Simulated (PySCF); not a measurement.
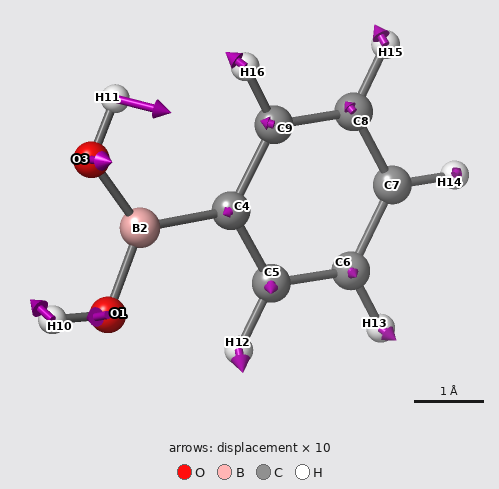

This is a relaxation of C$_{6}$H$_{7}$BO$_{2}$. The starting structure is drawn; purple arrows show the displacements, magnified 10 times. The two geometries are superimposed by the best rigid fit.

Style: ball-and-stick. Shown at a tilt.

The start comes from GFN2-xTB.

Computed with PySCF, PBE0-D3(BJ)/def2-SVP geometry optimisation, gas phase. 

Which element moves most?

Hydrogen: up to 0.087 Å, against 0.053 Å for oxygen.

What did the optimiser do to the structure, and how much energy did it gain?

The energy falls by 0.90 kcal/mol in 4 geometry steps. Largest force component: 0.57 eV/Å at the start, 0.022 eV/Å at the end. H11 moves most after the best rigid fit: 0.087 Å. Largest moves by element: H 0.087 Å, O 0.053 Å, C 0.021 Å, B 0.005 Å. Some distances before and after: C5–H12 1.079 → 1.093 Å, C9–H16 1.083 → 1.096 Å, B2–C4 1.582 → 1.571 Å, C5–C6 1.382 → 1.393 Å. Among the angles between lasting bonds that change: B2–O3–H11 116.2° → 113.5°, B2–O1–H10 113.6° → 111.4°. The run took of the order of 90 core-seconds on a shared host.
